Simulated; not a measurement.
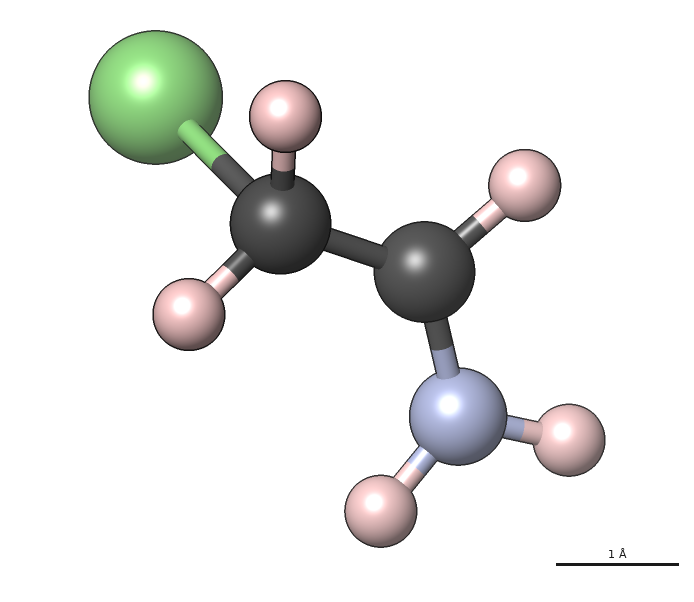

Simulated data, not a measurement (program: the program).

Ball-and-stick drawing of a structure. Colours: lithium green, carbon dark grey, nitrogen light blue, hydrogen pink.

The species has charge +1 and is a spin singlet.

Description:

It has 9 atoms: 2 carbon, 5 hydrogen, 1 lithium and 1 nitrogen (C₂H₅LiN⁺). SMILES: `[Li][CH2][CH+]N`. The point group is C1. Coordination, clear cases only: 1 C trigonal planar; 1 N trigonal planar.

The PBE0-D4/def2-TZVP relaxation behind this (9 atoms in its input) took 13 s (wall time) on 2 threads of AMD EPYC 9R14. The host was shared, so the time is rough. The program was a development build.
